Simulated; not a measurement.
# RPA@PBE/cc-pVDZ run of C3H6O (allyl alcohol)

What is the electronic atomisation energy of C3H6O (allyl alcohol) at RPA@PBE/cc-pVDZ? 

The calculation is run with an electronic-structure code.

51 further runs of the same task are left out: 51 set aside as unsound or not needed.

## (1) The molecule

C3H6O has 10 atoms, charge 0, and is taken as a singlet. SMILES: `C=CCO`. The shape is that of a PBE0-D4/def2-TZVP optimisation. This is one conformer, not always the lowest.

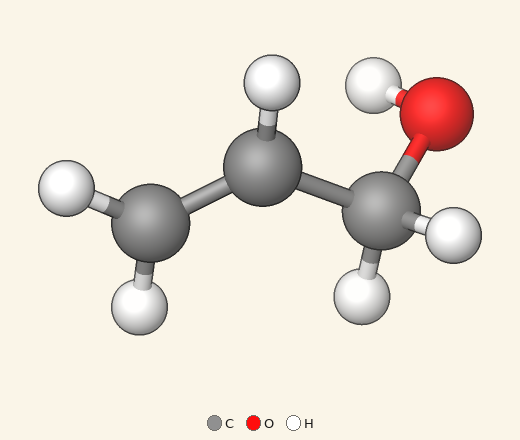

The structure, seen from a chosen angle (carbon grey, oxygen red, hydrogen white).

## (2) A single-point energy at RPA@PBE/cc-pVDZ

Contents of input.yaml:

```yaml
crystal:
  periodic: [false, false, false]
  atoms:
    - {symbol: C, position_ang: [-1.094380, 0.947500, 0.566230]}
    - {symbol: C, position_ang: [0.141810, 0.497060, 0.404200]}
    - {symbol: C, position_ang: [0.475240, -0.869750, -0.092820]}
    - {symbol: O, position_ang: [1.288940, -0.832690, -1.250210]}
    - {symbol: H, position_ang: [-1.954550, 0.320230, 0.350790]}
    - {symbol: H, position_ang: [-1.295520, 1.949720, 0.926710]}
    - {symbol: H, position_ang: [0.991940, 1.141760, 0.617410]}
    - {symbol: H, position_ang: [-0.447940, -1.439200, -0.267630]}
    - {symbol: H, position_ang: [1.060330, -1.413160, 0.654980]}
    - {symbol: H, position_ang: [0.834130, -0.301460, -1.909630]}
basis:
  gaussian:
    orbitals: cc-pVDZ
hamiltonian:
  xc: {name: PBE}
correlation:
  method: rpa
  frozen_orbitals: {C: 1, H: 0, O: 1}
accuracy: high
```

Run with:

```sh
$ dft run input.yaml --threads 1 --pin off --max-ram 3480MiB --events-out events.jsonl --progress --plain --runs-dir runs
```

Standard output:

```text
Warning: RAYON_NUM_THREADS=1 ignored (pool sized by the plan → 1); use --threads N
Functional definition: PBE
  name "PBE"
  parameter kappa = 0.804
  parameter beta = 0.06672455060314922
  exchange = pbe_x(kappa = kappa, mu = beta*pi^2/3)
  correlation = pbe_c(beta = beta)
2059 factors; integrals over basis functions are off by at most 3.4e-9 eV
mean field evaluation 1: about -5239.9013 eV, gradient 5.9e1 eV
mean field evaluation 2: about -5239.8913 eV, gradient 5.9e1 eV
mean field evaluation 4: about -5248.1916 eV, gradient 1.0e1 eV
mean field evaluation 8: about -5248.4152 eV, gradient 7.0e-1 eV
mean field evaluation 16: about -5248.4157 eV, gradient 2.1e-5 eV
mean field -5248.41570288 eV, -192.8757195769 hartree, gradient 7.0e-8 eV, S^2 0.000000; 0 other end points of the search recorded, 0 dependent functions left out
4 core orbitals not correlated: weight in the atoms' cores, before any rotation towards them, 1.000 or more for the frozen orbitals, at most 0.000 for the correlated occupied ones
reference -5222.08814482 eV, -191.9081996635 hartree; 12, 12 occupied and 70, 70 virtual orbitals, 2059 factors
Total energy: -5248.12538077 eV, -192.8650504360 hartree
```

Wall time 11 s (1 thread of Arm Neoverse V1, shared host); peak memory 0.32 GiB.

## (3) The C atom

Contents of input.yaml:

```yaml
crystal:
  periodic: [false, false, false]
  atoms:
    - {symbol: C, position_ang: [0.000000, 0.000000, 0.000000]}
basis:
  gaussian: {orbitals: cc-pVDZ}
magnetization: {spin_polarized: true, initial_magnetization: 2}
hamiltonian: {xc: {name: PBE}}
correlation: {method: rpa, frozen_orbitals: {C: 1}}
accuracy: high
```

Run with:

```sh
$ dft run input.yaml --threads 1 --pin off --max-ram 3480MiB --events-out events.jsonl --progress --plain --runs-dir runs
```

Standard output (excerpt; [...] marks lines left out):

```text
Warning: RAYON_NUM_THREADS=1 ignored (pool sized by the plan → 1); use --threads N
[... 2 set-up lines as earlier in the session ...]
[...]
96 factors; integrals over basis functions are off by at most 1.3e-9 eV
[...]
mean field -1028.27851290 eV, -37.7885383569 hartree, gradient 1.9e-8 eV, S^2 2.001967; 5 other end points of the search recorded, 0 dependent functions left out
1 core orbitals not correlated: weight in the atoms' cores, before any rotation towards them, 1.000 or more for the frozen orbitals, at most 0.000 for the correlated occupied ones
reference -1025.44454131 eV, -37.6843918219 hartree; 3, 1 occupied and 10, 12 virtual orbitals, 96 factors
Total energy: -1029.06645436 eV, -37.8174946713 hartree
```

It took 0.73 s on 1 thread of Arm Neoverse V1, shared host.

## (4) The H atom

Contents of in.yaml:

```yaml
crystal:
  periodic: [false, false, false]
  atoms:
    - {symbol: H, position_ang: [0.000000, 0.000000, 0.000000]}
basis:
  gaussian: {orbitals: cc-pVDZ}
magnetization: {spin_polarized: true, initial_magnetization: 1}
hamiltonian: {xc: pbe}
correlation: {method: rpa, frozen_orbitals: {H: 0}}
accuracy: high
```

Run the same way, it converges to -0.51276 Eh (log not shown).

## (5) The O atom, same level

Contents of input.yaml:

```yaml
crystal:
  periodic: [false, false, false]
  atoms:
    - {symbol: O, position_ang: [0.000000, 0.000000, 0.000000]}
basis:
  gaussian: {orbitals: cc-pVDZ}
magnetization: {spin_polarized: true, initial_magnetization: 2}
hamiltonian: {xc: pbe}
correlation: {method: rpa, frozen_orbitals: {O: 1}}
accuracy: high
```

Run the same way, it converges to -74.98270 Eh (log not shown).

## (6) Summary of results

At RPA@PBE/cc-pVDZ, 4 core orbitals frozen:

| quantity | value |
| --- | --- |
| molecule: total energy | -192.86505 Eh |
| molecule: RPA correlation energy (valence) | -956.9 mEh |
| C atom: total energy | -37.81749 Eh |
| C atom: RPA correlation energy (valence) | -133.1 mEh |
| C atom: ⟨S²⟩ of the reference determinant | 2.002 |
| H atom: total energy | -0.51276 Eh |
| H atom: RPA correlation energy | -13.5 mEh |
| H atom: ⟨S²⟩ of the reference determinant | 0.750 |
| O atom: total energy | -74.98270 Eh |
| O atom: RPA correlation energy (valence) | -192.3 mEh |
| O atom: ⟨S²⟩ of the reference determinant | 2.002 |
| electronic atomisation energy | 36.825 eV |

Taking the molecule apart into free atoms costs 36.83 eV (3553 kJ/mol), before zero-point energy and without spin-orbit coupling.
